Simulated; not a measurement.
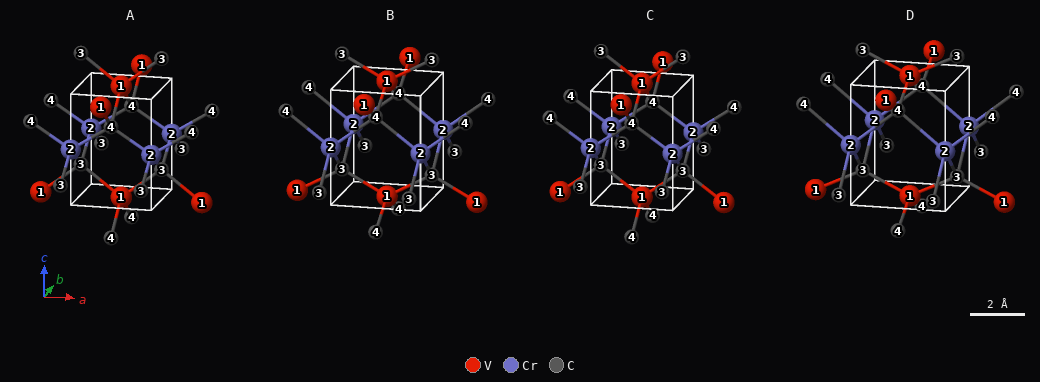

4 geometries from one relaxation of crystalline VCrC2 (a generated structure, set up in P-4m2) (coarse preliminary run), in shuffled order. Style: ball-and-stick. Shown: the cell of the calculation, slightly off an axis.

All numbers below come from an electronic-structure code, DFT PBE, scalar-relativistic, plane waves, PAW. (plane-wave cutoff 420 eV; k-point mesh 6 × 6 × 4; occupations gaussian; smearing width 0.1 eV; collinear spin; cell and atoms relaxed; force threshold 0.04 eV/Å; at most 70 steps)

### Put them in the order of the run, from the start to the converged end.

D, B, A, C. They are steps 0, 1, 3, 7, at +699 meV per atom, +308 meV per atom, +30.9 meV per atom relative to the last. The largest moves relative to the cell, 0.31 Å, are those of C3 and C4. C4 goes along −c. V and Cr stay in place. The volume changes by −29.0 %, with a = b 3.666 → 3.177 Å (−13.3 %), c 4.689 → 4.435 Å (−5.4 %). Some distances before and after: Cr2–C3 2.349 → 1.921 Å, V1–C3 2.031 → 1.954 Å. Among the angles between lasting bonds that change: V1–C3–V1 129.0° → 108.8°, C3–V1–C3 129.0° → 108.8°, C3–V1–C4 100.7° → 109.8°. The space group stays P-4m2 (No. 115). Over 6 accepted moves (7 points after the start) the energy falls by 699 meV per atom. The largest force component goes from 1.3 to 0.013 eV/Å. Pressure: −26.00 GPa at the start and −0.19 GPa at the end. The SCF was repeated once at an unchanged geometry on a basis and grid sized afresh for the cell, which shifted the energy by 2.4 meV per atom at most. Cost: 2.3 min on 1 thread of Intel(R) Xeon(R) Processor @ 2.70GHz, on a shared host, peak memory 0.45 GiB.
